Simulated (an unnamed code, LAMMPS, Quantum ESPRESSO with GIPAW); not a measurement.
# Melt-quench, DFT and GIPAW on a model germanate glass, part 2 of 3

LAMMPS, the unnamed code and Quantum ESPRESSO with GIPAW; PBE.

So far: Making the glass; Relaxation by DFT.

## (2) Relaxation by DFT (continued)

Level of this step: DFT, PBE, plane waves, PAW, scalar-relativistic, relaxation; PAW set soft_1 (unnamed code).

Step by step:

| step | energy less that of the first step (eV) | largest force component (eV/Å) | pressure (GPa) | volume (Å³) |
| --- | --- | --- | --- | --- |
| 1 | 0.0000 | 3.5306 | 9.32 | 504.94 |
| 2 | -2.3936 | 1.5155 | 4.01 | 517.48 |
| 3 | -3.6331 | 0.4824 | -0.52 | 521.84 |
| 4 | -3.9397 | 0.3364 | -0.27 | 517.89 |
| 5 | -4.0597 | 0.2795 | -0.36 | 518.63 |
| 6 | -4.1122 | 0.2584 | -0.25 | 515.74 |
| 7 | -4.1721 | 0.3324 | 0.13 | 515.80 |
| 8 | -4.1820 | 0.1150 | -0.02 | 516.86 |
| 9 | -4.1904 | 0.1052 | 0.02 | 516.28 |
| 10 | -4.2014 | 0.0362 | 0.02 | 516.05 |
| 11* | -4.2924 | 0.0348 | 0.20 | 516.05 |
| 12 | -4.2987 | 0.0449 | 0.16 | 517.21 |
| 13 | -4.2938 | 0.1307 | -0.13 | 521.05 |
| 14 | -4.3030 | 0.0352 | -0.07 | 520.57 |
| 15* | -4.3173 | 0.0357 | -0.06 | 520.57 |

Relaxation steps marked * repeat the geometry before them on a plane-wave basis chosen anew for their cell, so energy and pressure can jump there.

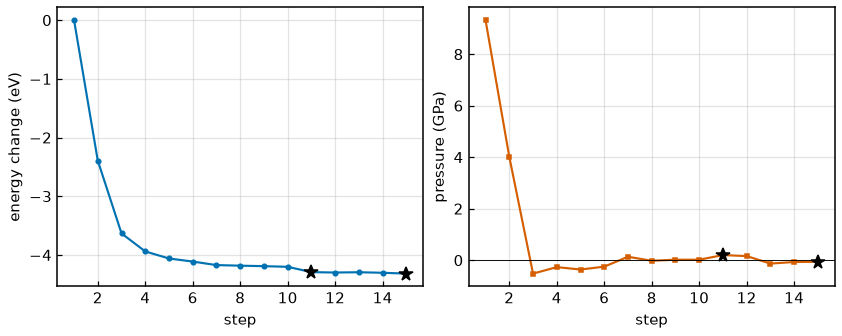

Energy and pressure along the relaxation. Stars mark steps on a basis chosen anew.

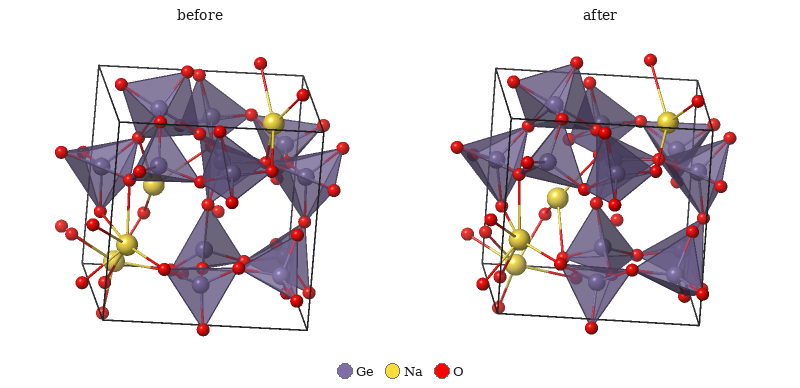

Before and after, at one scale. Bonds to atoms that aren't drawn are left out.

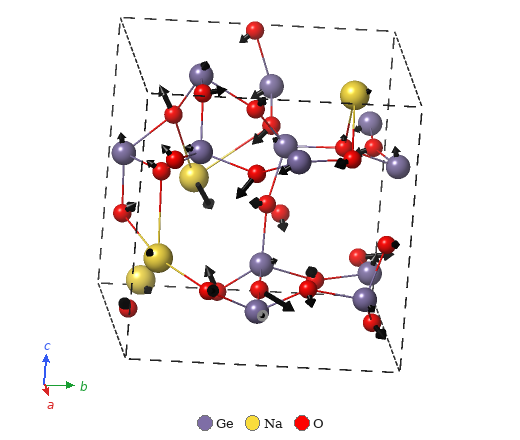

Displacements in the relaxation, exaggerated, measured against the changing cell; the longest in the cell stands for 0.90 Å. Bonds to atoms that aren't drawn are left out. Some periodic images of atoms are drawn too.

| cell as run | before | after | change |
| --- | --- | --- | --- |
| a (Å) | 7.963 | 8.345 | +4.8 % |
| b (Å) | 7.963 | 7.901 | -0.8 % |
| c (Å) | 7.963 | 7.948 | -0.2 % |
| α (°) | 90.00 | 92.26 | +2.5 % |
| β (°) | 90.00 | 84.98 | -5.6 % |
| γ (°) | 90.00 | 93.84 | +4.3 % |
| volume (Å³/atom) | 14.03 | 14.46 | +3.1 % |

The atoms that moved most (Å, as changes of fractional coordinates times the final cell):

| atom | dx | dy | dz | length |
| --- | --- | --- | --- | --- |
| Na13 | -0.497 | 0.385 | -0.643 | 0.899 |
| O23 | -0.109 | 0.632 | -0.368 | 0.740 |
| O21 | 0.567 | -0.159 | 0.269 | 0.648 |
| O20 | 0.119 | 0.564 | 0.120 | 0.589 |
| O24 | 0.198 | -0.318 | -0.369 | 0.526 |
| O34 | -0.076 | -0.245 | 0.447 | 0.515 |
| O28 | -0.453 | 0.166 | -0.114 | 0.495 |
| O35 | -0.028 | -0.199 | 0.397 | 0.445 |

The relaxed structure:

```xyz
36
Lattice="8.3333 -0.2689 0.3543 -0.2689 7.8953 -0.1505 0.3543 -0.1505 7.9383" Properties=species:S:1:pos:R:3 pbc="T T T"
Ge    3.0057    7.3219    1.7807
Ge    0.1665    4.1386    5.8799
Ge    7.4310    3.5902    1.5566
Ge    8.0997    6.5251    2.1912
Ge    4.1434    4.1108    2.0557
Ge    0.0928    7.1571    4.9694
Ge    3.4986    4.3371    5.3809
Ge    6.7420    1.3846    6.0795
Ge    3.7764   -0.2495    5.2349
Ge    4.2652    1.7736    7.6874
Na    0.4404    1.2471    0.1415
Na    6.0930    0.6203    2.7249
Na    1.3223    2.5524    3.1313
Na    5.7188    6.0386    7.6162
O     7.7543    5.4770    6.2033
O     8.2166    0.4133    6.4246
O     3.9348    0.0848    3.4370
O     6.9847    7.0930    1.0457
O     7.5690    7.1189    3.8044
O     1.3010    7.7287    1.5511
O     4.1985    0.2173    0.6683
O     1.7415    3.9792    5.0660
O     5.7937    4.3520    1.4374
O     7.4527    2.8069    5.2521
O     4.1036    3.7275    3.7888
O     1.7931    6.9420    4.7560
O     8.4593    4.7978    2.4005
O     7.7313    2.0851    2.2893
O     0.2926    3.5464    7.5278
O     6.0746    1.8811    7.6347
O     4.0896    6.0063    5.6649
O     4.1702    3.4855    6.7424
O     5.5758    0.4571    5.1978
O     3.1678    0.9473    6.4797
O     3.3030    2.7121    1.3079
O     3.2756    5.5683    1.5580
```

## (3) Field gradients

Nuclei with spin above ½ feel the field gradient, which sets the width and offset of their lines. It is a ground-state property, so one SCF run gives it.

This step: DFT, PBE, plane waves, PAW, scalar-relativistic, field gradients; PAW set soft_1, on the relaxed atoms.

Contents of input.yaml:

```yaml
crystal:
  lattice:
    - [8.33329358, -0.26886518, 0.35428359]
    - [-0.26886518, 7.89525957, -0.15051093]
    - [0.35428359, -0.15051093, 7.93834789]
  atoms:
    - { symbol: Ge, position: [0.38158798, 0.94466357, 0.22519251] }
    - { symbol: Ge, position: [0.00544194, 0.53868681, 0.75067143] }
[... 28 atom lines left out ...]
    - { symbol: O, position: [0.48621385, 0.7907776, 0.70691165] }
    - { symbol: O, position: [0.4801328, 0.47376992, 0.83689747] }
    - { symbol: O, position: [0.64537092, 0.09184253, 0.62770664] }
    - { symbol: O, position: [0.35072707, 0.14723981, 0.80339414] }
    - { symbol: O, position: [0.40144578, 0.36011341, 0.15367045] }
    - { symbol: O, position: [0.4082378, 0.7228329, 0.19174331] }
  symmetry: { detect: false }
kpoints:
  mp_grid: { grid: [2, 2, 2] }
scf:
  occupations: { method: fixed }
hamiltonian:
  xc: pbe
  pseudopotentials: { kind: paw, frozen_core: stored, paw: { folder: soft_1 } }
output:
  forces: true
  stress: true
  efg: { quadrupole_moments_barn: { Ge: -0.196, Na: 0.104, O: -0.02558 } }
  write_density: true
  write_potential: true
  elf: true
  volumetric_format: npy
```

On the command line:

```console
$ dft run input.yaml --threads 4 --pin off --max-ram 14336MiB --backend cpu --events-out ev --progress --plain --runs-dir out
```

Numbers of over 12 decimals in the logs are rounded to 6 here.

What it wrote:

```text
[... set-up, SCF cycles and energies left out ...]
--- PAW observables at the nuclei: V_zz in 10²¹ V/m², potentials from the cell's mean, atoms counted from 1 ---
  atom   1  Ge V_zz =    +4.165979   η = 0.5543   by run symmetry: not_imposed   C_q = -19.7437 MHz
            electrostatic potential = -4317.246849 V   contact ρ = none
  atom   2  Ge V_zz =    +1.388540   η = 0.6011   by run symmetry: not_imposed   C_q = -6.5807 MHz
            electrostatic potential = -4316.822284 V   contact ρ = none
  atom   3  Ge V_zz =   -10.221497   η = 0.1601   by run symmetry: not_imposed   C_q = +48.4423 MHz
            electrostatic potential = -4317.450433 V   contact ρ = none
  atom   4  Ge V_zz =   -10.362375   η = 0.4361   by run symmetry: not_imposed   C_q = +49.1100 MHz
            electrostatic potential = -4317.844337 V   contact ρ = none
  atom   5  Ge V_zz =    +1.135279   η = 0.4440   by run symmetry: not_imposed   C_q = -5.3804 MHz
            electrostatic potential = -4316.719777 V   contact ρ = none
  atom   6  Ge V_zz =    -3.864976   η = 0.6313   by run symmetry: not_imposed   C_q = +18.3171 MHz
            electrostatic potential = -4317.142696 V   contact ρ = none
  atom   7  Ge V_zz =    +5.729739   η = 0.9506   by run symmetry: not_imposed   C_q = -27.1547 MHz
            electrostatic potential = -4316.933123 V   contact ρ = none
  atom   8  Ge V_zz =    +5.398024   η = 0.7648   by run symmetry: not_imposed   C_q = -25.5826 MHz
            electrostatic potential = -4317.177647 V   contact ρ = none
  atom   9  Ge V_zz =    -3.451357   η = 0.5245   by run symmetry: not_imposed   C_q = +16.3569 MHz
            electrostatic potential = -4316.904581 V   contact ρ = none
  atom  10  Ge V_zz =    -4.714712   η = 0.5247   by run symmetry: not_imposed   C_q = +22.3442 MHz
            electrostatic potential = -4316.917817 V   contact ρ = none
  atom  11  Na V_zz =    -0.954408   η = 0.5460   by run symmetry: not_imposed   C_q = -2.4001 MHz
            electrostatic potential = -978.570431 V   contact ρ = none
  atom  12  Na V_zz =    -1.792988   η = 0.5634   by run symmetry: not_imposed   C_q = -4.5088 MHz
            electrostatic potential = -978.905227 V   contact ρ = none
  atom  13  Na V_zz =    -1.595670   η = 0.7795   by run symmetry: not_imposed   C_q = -4.0126 MHz
            electrostatic potential = -977.497548 V   contact ρ = none
  atom  14  Na V_zz =    -1.305107   η = 0.6796   by run symmetry: not_imposed   C_q = -3.2820 MHz
            electrostatic potential = -978.299873 V   contact ρ = none
  atom  15  O  V_zz =   +11.823744   η = 0.8506   by run symmetry: not_imposed   C_q = -7.3132 MHz
            electrostatic potential = -619.173542 V   contact ρ = none
  atom  16  O  V_zz =   +11.862711   η = 0.6974   by run symmetry: not_imposed   C_q = -7.3373 MHz
            electrostatic potential = -619.368942 V   contact ρ = none
  atom  17  O  V_zz =   +13.272634   η = 0.3257   by run symmetry: not_imposed   C_q = -8.2094 MHz
            electrostatic potential = -619.794630 V   contact ρ = none
  atom  18  O  V_zz =   +11.973561   η = 0.0646   by run symmetry: not_imposed   C_q = -7.4059 MHz
            electrostatic potential = -621.410247 V   contact ρ = none
  atom  19  O  V_zz =   +11.345099   η = 0.6893   by run symmetry: not_imposed   C_q = -7.0172 MHz
            electrostatic potential = -619.730011 V   contact ρ = none
  atom  20  O  V_zz =   +11.438074   η = 0.6927   by run symmetry: not_imposed   C_q = -7.0747 MHz
            electrostatic potential = -619.504293 V   contact ρ = none
  atom  21  O  V_zz =   +12.080763   η = 0.6423   by run symmetry: not_imposed   C_q = -7.4722 MHz
            electrostatic potential = -620.301246 V   contact ρ = none
  atom  22  O  V_zz =   +13.477711   η = 0.5708   by run symmetry: not_imposed   C_q = -8.3363 MHz
            electrostatic potential = -619.185544 V   contact ρ = none
  atom  23  O  V_zz =   +14.277408   η = 0.4863   by run symmetry: not_imposed   C_q = -8.8309 MHz
            electrostatic potential = -619.302072 V   contact ρ = none
  atom  24  O  V_zz =   +11.848433   η = 0.8226   by run symmetry: not_imposed   C_q = -7.3285 MHz
            electrostatic potential = -619.395628 V   contact ρ = none
  atom  25  O  V_zz =   +14.604846   η = 0.3376   by run symmetry: not_imposed   C_q = -9.0334 MHz
[...]
atom  26  O  V_zz =   +13.748892   η = 0.3730   by run symmetry: not_imposed   C_q = -8.5040 MHz
[...]
atom  27  O  V_zz =   +10.620806   η = 0.9931   by run symmetry: not_imposed   C_q = -6.5692 MHz
[...]
atom  28  O  V_zz =   +12.025739   η = 0.2032   by run symmetry: not_imposed   C_q = -7.4382 MHz
[...]
atom  29  O  V_zz =   +13.009605   η = 0.5219   by run symmetry: not_imposed   C_q = -8.0467 MHz
            electrostatic potential = -619.464334 V   contact ρ = none
  atom  30  O  V_zz =   -12.309919   η = 0.7577   by run symmetry: not_imposed   C_q = +7.6140 MHz
            electrostatic potential = -619.813780 V   contact ρ = none
  atom  31  O  V_zz =   +13.628764   η = 0.5317   by run symmetry: not_imposed   C_q = -8.4297 MHz
            electrostatic potential = -619.578742 V   contact ρ = none
  atom  32  O  V_zz =   +14.471368   η = 0.2327   by run symmetry: not_imposed   C_q = -8.9509 MHz
            electrostatic potential = -620.236698 V   contact ρ = none
  atom  33  O  V_zz =   +14.179133   η = 0.2113   by run symmetry: not_imposed   C_q = -8.7701 MHz
            electrostatic potential = -620.105277 V   contact ρ = none
  atom  34  O  V_zz =   +13.537185   η = 0.7640   by run symmetry: not_imposed   C_q = -8.3730 MHz
            electrostatic potential = -619.810388 V   contact ρ = none
  atom  35  O  V_zz =   +12.740523   η = 0.9016   by run symmetry: not_imposed   C_q = -7.8803 MHz
            electrostatic potential = -619.363276 V   contact ρ = none
  atom  36  O  V_zz =   +14.808249   η = 0.2181   by run symmetry: not_imposed   C_q = -9.1592 MHz
            electrostatic potential = -619.379705 V   contact ρ = none
--- Band table (eV; the first three rows and the last of 8) ---
[...]
```

The job ended after 24 s (4 threads of Arm Neoverse V2, shared host; peak memory 2.2 GiB; 92 s of CPU time).

The largest coupling is 49.1 MHz, on Ge4 (Ge[4]).

## (4) Ground state in pw.x

The magnetic response is built on the occupied wave functions of its own program, converged tightly since errors pass straight into the currents. One k-point at (¼, ¼, ¼) stands for the zone, which converges faster than Γ at the same cost.

A patched development version of Quantum ESPRESSO. The PAW files were made with ld1.x from the pslibrary 1.0.0 recipes, with GIPAW reconstruction switched on.

Contents of scf.in:

```
&control
  calculation = 'scf'
  prefix = 'x'
  outdir = './tmp/'
  pseudo_dir = './'
/
&system
  ibrav = 0
  nat = 36
  ntyp = 3
  ecutwfc = 70
  ecutrho = 420
  nbnd = 154
  nosym = .true.
/
&electrons
  conv_thr = 1.0d-09
  mixing_beta = 0.7
  electron_maxstep = 100
/
ATOMIC_SPECIES
  Ge 72.630 Ge.pbe-dn-kjpaw_psl.1.0.0-gipaw.UPF
  Na 22.990 Na.pbe-spn-kjpaw_psl.1.0.0-gipaw.UPF
  O 15.999 O.pbe-n-kjpaw_psl.1.0.0-gipaw.UPF
CELL_PARAMETERS angstrom
  8.33329358 -0.26886518 0.35428359
  -0.26886518 7.89525957 -0.15051093
  0.35428359 -0.15051093 7.93834789
ATOMIC_POSITIONS crystal
  Ge 0.38158798 0.94466357 0.22519251
  Ge 0.00544194 0.53868681 0.75067143
  Ge 0.90046812 0.48853561 0.16516152
  Ge 0.98932149 0.86488471 0.24827547
  Ge 0.50422392 0.54254557 0.24674259
  Ge 0.01346472 0.91922328 0.64282151
  Ge 0.40991315 0.57606472 0.67046495
  Ge 0.78477540 0.21610522 0.73490675
  Ge 0.42579212 -0.00489625 0.64034910
  Ge 0.47971232 0.25912001 0.95189275
  Na 0.05723990 0.16025957 0.01830476
  Na 0.72136909 0.10909589 0.31313344
  Na 0.15276365 0.33599612 0.39401016
  Na 0.67209171 0.80573257 0.94470649
  O 0.92230977 0.73949953 0.75428934
  O 0.95653771 0.09957070 0.76850979
  O 0.45571166 0.03414386 0.41326457
  O 0.86346261 0.92990207 0.11082422
  O 0.91928052 0.94166700 0.45606910
  O 0.17926067 0.98894442 0.20614421
  O 0.50264286 0.04583354 0.06261788
  O 0.19867450 0.52294810 0.63922115
  O 0.70708326 0.57835425 0.16047886
  O 0.88037212 0.39750609 0.62985213
  O 0.48873058 0.49762599 0.46489597
  O 0.21837603 0.89826036 0.60639595
  O 1.02458489 0.64770309 0.26895244
  O 0.92671525 0.30047183 0.25272327
  O 0.00952791 0.46774449 0.95672442
  O 0.69819797 0.27986910 0.93589362
  O 0.48621385 0.79077760 0.70691165
  O 0.48013280 0.47376992 0.83689747
  O 0.64537092 0.09184253 0.62770664
  O 0.35072707 0.14723981 0.80339414
  O 0.40144578 0.36011341 0.15367045
  O 0.40823780 0.72283290 0.19174331
K_POINTS crystal
  1
  0.25 0.25 0.25 1
```

On the command line:

```console
$ mpirun -np 4 pw.x -in scf.in > scf.out
```

What it wrote:

```text
scalapack distributed-memory algorithm (size of sub-group:  2*  2 procs)

     bravais-lattice index     =            0
     lattice parameter (alat)  =      15.7701  a.u.
     unit-cell volume          =    3512.9594 (a.u.)^3
     number of atoms/cell      =           36
     number of atomic types    =            3
     number of electrons       =       308.00
     number of Kohn-Sham states=          154
     kinetic-energy cutoff     =      70.0000  Ry
     charge density cutoff     =     420.0000  Ry
     scf convergence threshold =      1.0E-09
     mixing beta               =       0.7000
     number of iterations used =            8  plain     mixing
     Exchange-correlation= SLA-PW-PBX-PBC
                           (   1   4   3   4   0   0   0)
[...]
Ge               14.00    72.63000     Ge( 1.00)
     Na                9.00    22.99000     Na( 1.00)
     O                 6.00    15.99900     O ( 1.00)

     No symmetry found
[...]
number of k points=     1
[...]
Dense  grid:   510577 G-vectors     FFT dimensions: ( 108, 100, 100)

     Smooth grid:   277919 G-vectors     FFT dimensions: (  90,  80,  80)

     Check: negative core charge=   -0.000001

     Initial potential from superposition of free atoms

     starting charge     307.9672, renormalised to     308.0000
     Starting wfcs are  198 randomized atomic wfcs

     Self-consistent Calculation

     iteration #  1     ecut=    70.00 Ry     beta= 0.70
     Davidson diagonalization with overlap
     ethr =  1.00E-02,  avg # of iterations =  2.0

     total energy              =   -4504.35098763 Ry
     estimated scf accuracy    <      10.37001626 Ry

     iteration #  2     ecut=    70.00 Ry     beta= 0.70
     Davidson diagonalization with overlap
     ethr =  3.37E-03,  avg # of iterations =  6.0

     total energy              =   -4508.71234663 Ry
     estimated scf accuracy    <       9.43079277 Ry

     iteration #  3     ecut=    70.00 Ry     beta= 0.70
     Davidson diagonalization with overlap
     ethr =  3.06E-03,  avg # of iterations =  2.0

     total energy              =   -4508.22334628 Ry
     estimated scf accuracy    <       2.11768145 Ry

     iteration #  4     ecut=    70.00 Ry     beta= 0.70
     Davidson diagonalization with overlap
     ethr =  6.88E-04,  avg # of iterations =  5.0

     total energy              =   -4510.05036477 Ry
     estimated scf accuracy    <       1.70448172 Ry

     iteration #  5     ecut=    70.00 Ry     beta= 0.70
     Davidson diagonalization with overlap
     ethr =  5.53E-04,  avg # of iterations =  4.0

     total energy              =   -4509.79683509 Ry
     estimated scf accuracy    <       0.62245494 Ry

     iteration #  6     ecut=    70.00 Ry     beta= 0.70
     Davidson diagonalization with overlap
     ethr =  2.02E-04,  avg # of iterations =  6.0

     total energy              =   -4510.13314158 Ry
     estimated scf accuracy    <       0.13999568 Ry

[...]
total energy              =   -4510.14304419 Ry
[...]
iteration # 40     ecut=    70.00 Ry     beta= 0.70
     Davidson diagonalization with overlap
     ethr =  3.50E-13,  avg # of iterations =  7.0

     total energy              =   -4510.14304419 Ry
     estimated scf accuracy    <          2.1E-09 Ry

     iteration # 41     ecut=    70.00 Ry     beta= 0.70
     Davidson diagonalization with overlap
     ethr =  3.50E-13,  avg # of iterations =  2.0

     total energy              =   -4510.14304419 Ry
     estimated scf accuracy    <          1.7E-09 Ry

     iteration # 42     ecut=    70.00 Ry     beta= 0.70
     Davidson diagonalization with overlap
     ethr =  3.50E-13,  avg # of iterations =  5.0

     End of self-consistent calculation
     [one-electron energies left out]

!    total energy              =   -4510.14304419 Ry
     total all-electron energy =    -46591.814925 Ry
     estimated scf accuracy    <          6.4E-10 Ry

     The total energy is the sum of the following terms:
     one-electron contribution =   -2356.35333907 Ry
     hartree contribution      =    1368.00265030 Ry
     xc contribution           =    -617.10020439 Ry
     ewald contribution        =   -1465.31518724 Ry
     one-center paw contrib.   =   -1439.37696379 Ry

     convergence has been achieved in  42 iterations
[...]
JOB DONE.
```

(Part 2 of 3 ends here.)

[Banner, clock, file and message-heading lines were taken out of the pw.x and gipaw.x logs.]

[Logs are printed without paths, hosts, clocks, repeated set-up lines and the standing remarks that a program may print on its own settings, such as how far it seeks lower states.]

[Hosts, paths, dates, database ids (printed as entryN), source tags and the programs' standing remarks are cut or masked in the printed files.]

[Where a shifted k mesh is named, it is that of the shielding runs; field gradients and relaxations by the unnamed code can have run on the unshifted mesh.]

[This study's Quantum ESPRESSO runs used a patched development version (8.0dev).]
